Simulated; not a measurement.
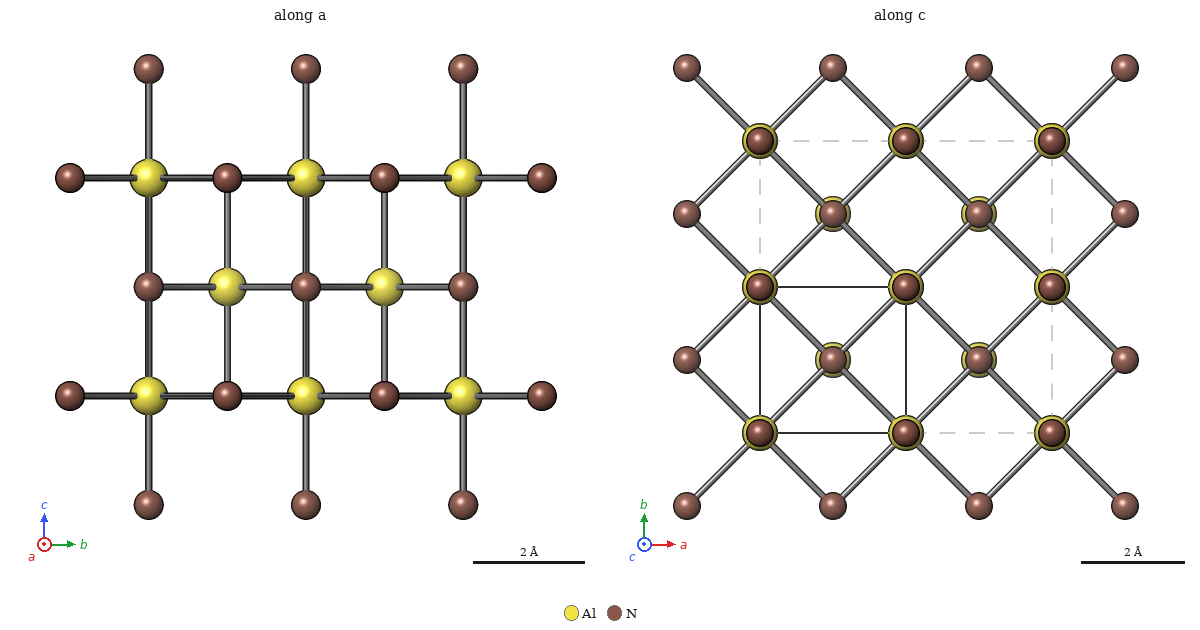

The crystal in a ball-and-stick representation, seen along the a axis and along the c axis. One conventional unit cell is drawn solid; the view covers 2×2×1 cells. Some atoms of the next cells are drawn as well.

AlN, space group I4/mmm (No. 139), a = 2.86 Å, b = 2.86 Å, c = 3.96 Å, α = 90.00°, β = 90.00°, γ = 90.00°.

Computed with DFT, r2SCAN, plane waves, PAW. Settings: a kinetic-energy cutoff of 500 eV, k-points about 0.27 Å⁻¹ apart, no spin polarisation.

**Classify it as metallic or gapped, with the value.**

An insulator at this level, with a gap of 5.56 eV, indirect; the smallest direct gap is 6.78 eV.

**What value of the electronic dielectric constant results?**

ε∞ averages 4.7.

The model was built from a structure type filled with these elements by a generator (whether the compound takes this form wasn't checked). The cell was then strained or its atoms displaced on purpose. An electronic-structure calculation with the program was run on it.

The run behind this (2 atoms in its input) took 35 s of wall time on 2 threads of AMD EPYC 7R13 (Zen 3), with a peak memory of 0.85 GiB. The host was shared, so the time is rough. The program was a development build.
